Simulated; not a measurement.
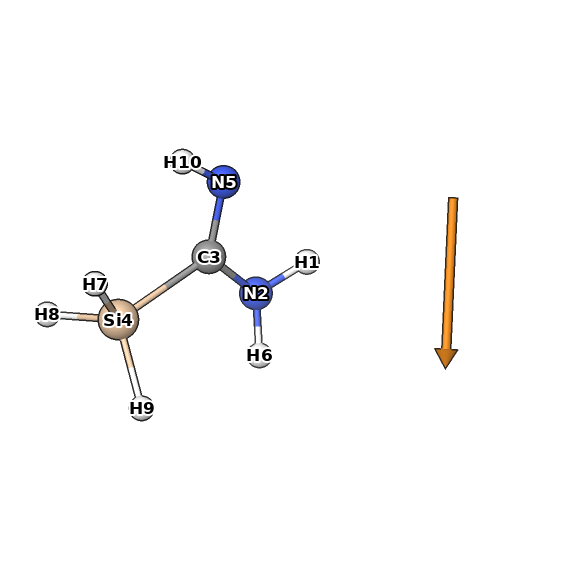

The arrow beside the molecule shows the direction of the dipole moment, from the negative to the positive end (its length means nothing). The geometry was computed by an optimisation with PBE0-D4/def2-TZVP. Level of theory: RKS PBE0-D4/def2-TZVP.

### Estimate the dipole moment.

2.26 D; it points from the side of H10 to the side of H9 (the outermost atoms at the two ends).

A run of the PBE0-D4/def2-TZVP calculation behind this (10 atoms in its input) needed 25 s of wall time on 4 threads of Arm Neoverse V1. The host was shared, and the program was a development build.
